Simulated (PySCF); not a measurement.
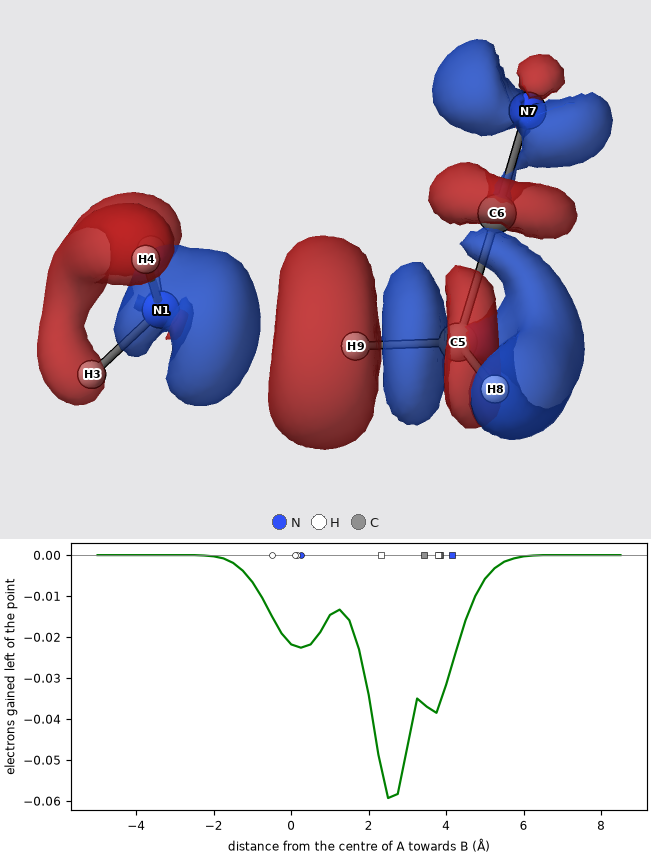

Figure 1: C₂H₆N₂, SMILES `N.CC#N`. Density of the complex less the densities of the two fragments at the same geometry, ±0.003 e/Å³ (blue: gain, red: loss). Fragment A: NH3 (atoms 1–4); fragment B: H3C2N. Below: the charge-displacement curve along the line of centres (A on the left).

Level of theory: CAM-B3LYP/def2-SVPD (PySCF), at a geometry from GFN2-xTB.

### How is the density rearranged on binding?

Hirshfeld charges show 0.018 e passing from A to B. By Hirshfeld charges, electrons gather most on N7 (−0.020 e) and leave H9 most (+0.029 e); 0.10 e is displaced in all, which induces a dipole of 0.81 D.

### What is the interaction energy, and which contacts carry it?

The counterpoise-corrected interaction energy of the frozen fragments is −2.3 kcal/mol without dispersion correction and −3.0 kcal/mol with D3(BJ). The pair geometry is semi-empirical, not a minimum at this level. Contacts: N1···H9, weak C–H hydrogen bond, 2.11 Å, ρ = 0.023 a.u. The pose is a local one from a semi-empirical search, not shown to be the most stable.

The PySCF run took 30 s on 1 thread of Arm Neoverse V1 (shared host), peak memory 0.64 GiB.
